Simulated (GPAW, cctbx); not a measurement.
## How far are the atoms of Be2BiSb2 from free atoms?

Aim: compute the bonding part of the density of Be2BiSb2, find which reflections carry it, and see how it biases an ordinary refinement.

The cell comes from substitution in a known structure type and wasn't matched to any measured phase. All numbers below are calculated.

### 1. Find the equilibrium geometry

The density hangs on the geometry, so cell and atoms are relaxed first, with the symmetry held. The cutoff is set higher than for the density because stress converges slowly with plane waves.

Settings: GPAW 26.7.0, PBE, 570 eV, 5×5×5 k-points, Fermi–Dirac width 0.1 eV, BFGS to 0.03 eV/Å.

```text
cell
1.0
     0.000000000   -4.285000000    0.000000000
     4.285000000    0.000000000    0.000000000
    -2.142500000    2.142500000    5.324000000
Bi Sb Be
1 2 2
Direct
0.000000000 0.000000000 0.000000000
0.635300000 0.635300000 0.270600000
0.364700000 0.364700000 0.729400000
0.750000000 0.250000000 0.500000000
0.250000000 0.750000000 0.500000000
```

```console
$ OMP_NUM_THREADS=1 mpirun -n 4 gpaw python run.py > gpaw.log
```

```text
BFGS:    0      -17.883151        1.243478
BFGS:    1      -17.939696        1.139503
BFGS:    2      -18.218136        0.381310
BFGS:    3      -18.241862        0.164128
...
BFGS:   19      -19.398809        0.105358
BFGS:   20      -19.399858        0.030199
BFGS:   21      -19.400244        0.013838
cell  3.8021 3.8021 8.0293  103.70 103.70 90.00
volume 109.371 A^3, largest force 0.006 eV/A, largest stress 0.10 GPa
```

The cell moved far, while the k-mesh and basis were chosen for the start, so the final shape may be somewhat biased.

After 21 steps the volume has changed by +11.9 % and the energy by -1.517 eV; the largest stress left is 0.10 GPa. It took 9.2 min on 4 cores of Intel(R) Xeon(R) Platinum 8488C (Sapphire Rapids) (shared host), peak memory 1.7 GiB.

Relaxed structure: I4/mmm (no. 139), a = 3.8021 Å, b = 3.8021 Å, c = 15.1316 Å, α = 90.00°, β = 90.00°, γ = 90.00°.

```csv
atom,mult.,x,y,z
Bi1,2,0,0,0
Sb1,4,1/2,1/2,0.1403
Be1,4,0,1/2,1/4
```

### 2. Density and charge transfer

X-rays see the whole electron density, so the PAW density is rebuilt with its core regions. Subtracting spherical free atoms from the same code cancels the cores and leaves the deformation density Δρ, the part due to bonding.

Settings: PBE, 450 eV, 6×6×6 k-points, Fermi–Dirac width 0.1 eV; primitive cell of 5 atoms.

```console
$ OMP_NUM_THREADS=1 mpirun -n 4 gpaw python run.py > gpaw.log
```

```text
|iter:   1|       0s |  -20.162340 | +0.35 |       |
|iter:   2|       3s |  -19.704584 | -1.67 | -1.33 |
|iter:   3|       6s |  -19.275740 | -1.68 | -1.43 |
...
|iter:   8|      20s |  -19.264191c| -5.95 | -3.85 |
|iter:   9|      23s |  -19.264191c| -6.80 | -4.37c|
|iter:  10|      25s |  -19.264191c| -7.52c| -5.07c|
```

```text
gpts.py:43: UserWarning: Initial realspace grid (20,20,40) inconsistent with symmetries.
gpts.py:43: UserWarning: Initial realspace grid (20,20,40) inconsistent with symmetries.
gpts.py:43: UserWarning: Initial realspace grid (20,20,40) inconsistent with symmetries.
gpts.py:43: UserWarning: Initial realspace grid (20,20,40) inconsistent with symmetries.
gpts.py:70: UserWarning: Using symmetrized grid: (40,40,40).
gpts.py:70: UserWarning: Using symmetrized grid: (40,40,40).
gpts.py:70: UserWarning: Using symmetrized grid: (40,40,40).
gpts.py:70: UserWarning: Using symmetrized grid: (40,40,40).
grid (80, 80, 80)  electrons 193.000  moved by bonding 0.601 e
deformation density beyond 0.5 A of the nuclei: max 0.050, min -0.063 e/A^3
atom        x       y       z   Voronoi charge  moment
Bi1    0.0000  0.0000  0.0000      0.170       0.00
Sb2    0.6403  0.6403  0.2806     -0.012       0.00
Sb3    0.3597  0.3597  0.7194     -0.012       0.00
Be4    0.7500  0.2500  0.5000     -0.073       0.00
Be5    0.2500  0.7500  0.5000     -0.073       0.00
mean inner potential of superposed free atoms 18.073 V
total magnetic moment 0.000 muB
```

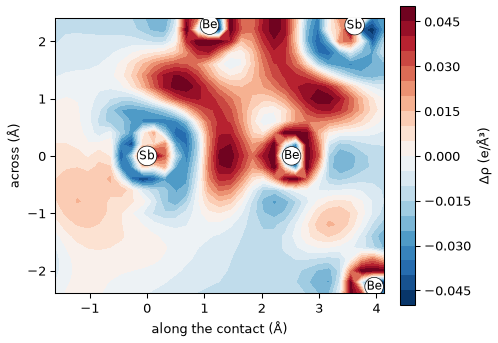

Deformation density in a plane through the shortest contact of the Sb atom at the origin; red gains electrons, blue loses them.

Be gains most (-0.07 e) and Bi loses most (+0.17 e), which isn't the order of electronegativity: valence and coordination count too, and Voronoi cells cut space at the midplane whatever the atoms' sizes. Such charges fall far short of formal ones, since overlapping free atoms already put density on their neighbours. Along the shortest contact from the Sb atom at the map's origin, Sb–Be at 2.52 Å, Δρ is +0.05 e/Å³ at the midpoint and highest, +0.05, 1.39 Å from Sb (points within 0.5 Å of a nucleus left out): little piles up between the atoms. At the midpoints of other shortest contacts it is +0.02 (Be–Be, 2.69 Å) e/Å³. Point values carry grid noise of about 0.01 e/Å³. The run needed 10 iterations, 49 s.

### 3. From the density to structure factors

The Fourier components of Δρ, added to those of the free atoms, give the static X-ray structure factors; the Mott–Bethe relation turns them into the Fourier components V of the potential that fast electrons feel.

```text
static structure factors of the conventional cell: F in electrons, V (Mott-Bethe) in volts
   h  k  l      d  |F| table  |F| free   |F| DFT   change   |V| free  |V| DFT  change %
   0  0  2  7.5658   109.939   109.802   109.395   -0.407     1.430    1.917     34.1
   0  0  4  3.7829     5.266     5.334     5.096   -0.238     0.525    0.596     13.6
   1  0  1  3.6875    36.707    36.570    36.304   -0.267     0.085    0.009    -89.3
   1  0  3  3.0361   297.909   297.897   297.888   -0.009     9.164    9.165      0.0
   1  1  0  2.6885   301.319   301.259   300.836   -0.424     7.988    8.052      0.8
   1  1  2  2.5333   117.704   117.682   117.891    0.209     3.404    3.376     -0.8
   0  0  6  2.5219   222.032   221.957   221.681   -0.276     5.245    5.282      0.7
   1  0  5  2.3678   186.905   186.866   186.708   -0.157     4.732    4.751      0.4
   1  1  4  2.1914    17.556    17.637    17.563   -0.074     2.158    2.166      0.3
   2  0  0  1.9010   287.103   287.060   286.783   -0.277     7.493    7.513      0.3
   0  0  8  1.8915   244.532   244.492   244.020   -0.472     6.299    6.334      0.6
   1  0  7  1.8792    18.048    18.054    17.665   -0.390     1.381    1.410      2.1
   2  0  2  1.8437    93.835    93.826    94.019    0.193     1.223    1.209     -1.1
   1  1  6  1.8393   216.675   216.632   216.472   -0.160     5.436    5.447      0.2
```

The largest X-ray change is -0.47 e on 008, 0.2 % of |F|. For electrons V goes as (Z − F)/g², so a change of F counts against Z − F, which is small at low angle and wherever the atoms' terms cancel: |V| of 002 moves by +34.1 % (1.43 to 1.92 V) against -0.4 % in |F|. The last three rows still change by up to 0.39 e; the table stops while the angles are still low. The tabulated Hartree–Fock atoms differ from the free DFT atoms by up to 0.14 e, so the choice of reference atom matters too.

### 4. Convergence

Cutoff and k-mesh: one is changed at a time, to find what the result needs.

```
         run  ΔF 008 (e)  ΔF 110 (e)  ΔF 002 (e)  q(Be) (e)  moved (e)   time
450 eV 6×6×6      -0.472      -0.424      -0.407     -0.073      0.601   49 s
250 eV 6×6×6      -0.466      -0.431      -0.403     -0.074      0.678   24 s
350 eV 6×6×6      -0.476      -0.426      -0.406     -0.072      0.601   38 s
750 eV 6×6×6      -0.470      -0.426      -0.407     -0.073      0.603  2 min
450 eV 2×2×2      -0.476      -0.205      -0.327     -0.063      0.662   23 s
450 eV 4×4×4      -0.453      -0.467      -0.375     -0.077      0.603   33 s
```

Within 0.01 e of the base on all three: 250 eV 6×6×6, 350 eV 6×6×6 and 750 eV 6×6×6; the cheapest takes 0.49 of the base's time. The largest error, 0.219 e, comes with 450 eV 2×2×2. The moved charge is off by up to 13 % among these runs. Times are from shared hosts.

### 5. What a spherical-atom refinement makes of it

Routine crystallography fits spherical atoms. To see the bias, intensities are simulated from tabulated atoms plus the DFT change ΔF, so that bonding alone can misfit (3638 reflections of the full sphere, merged to the counts below, to 0.5 Å, 1 % proportional noise plus counting noise, assumed isotropic U as listed, Δρ smeared by the mean U) and refined with cctbx over different ranges.

```csv
range,data,R1,GooF,U Bi1 (true 0.003),U Sb1 (true 0.0036),U Be1 (true 0.0074),largest shift (Å),"Δρ max, min (e/Å³)"
all data,318,0.0026,0.94,0.0030,0.0036,0.0080,0.0000,"0.36, -0.26"
"low resolution, d > 0.84",86,0.0024,0.97,0.0030,0.0035,0.0080,0.0000,"0.13, -0.15"
"high order, d < 0.75",209,0.0028,0.95,0.0030,0.0036,0.0080,0.0000,"0.33, -0.25"
"occupancies free, d > 0.7",131,0.0023,0.89,0.0030,0.0036,0.0079,0.0002,"0.15, -0.16"
```

With all data GooF is 0.94, so at this noise the bonding hardly shows; the top residual peak lies 1.51 Å from Sb and 1.91 Å from Be. No U is off by more than 3 s.u. at low resolution. With Bi1 held at 1 and the scale free, the other occupancies refine to Sb1 1.000(0.001) and Be1 1.000(0.013), within three s.u. of full.

### 6. Answer

Bonding moves 0.60 e in the primitive cell of Be2BiSb2 and changes the structure factors of the conventional cell in the table above by at most 0.47 e (008, 0.2 %), and among reflections above 2 % of the strongest by up to 2.2 % (107). The shortest bond, Sb–Be, has Δρ = +0.05 e/Å³ at its midpoint. Within 0.01 e of the base on all three: 250 eV 6×6×6, 350 eV 6×6×6 and 750 eV 6×6×6; the cheapest takes 0.49 of the base's time. The largest error, 0.219 e, comes with 450 eV 2×2×2. The moved charge is off by up to 13 % among these runs. With all data GooF is 0.94, so at this noise the bonding hardly shows. Limits: static density, frozen cores, no spin–orbit coupling.

[Outputs are excerpts: Python notices, other lines and further rows are left out; steps that failed or that the build refused (PBEsol, TPSS) are not shown.]

[Logs are printed without paths, hosts, clocks, repeated set-up lines and the standing remarks that a program may print on its own settings, such as how far it seeks lower states.]
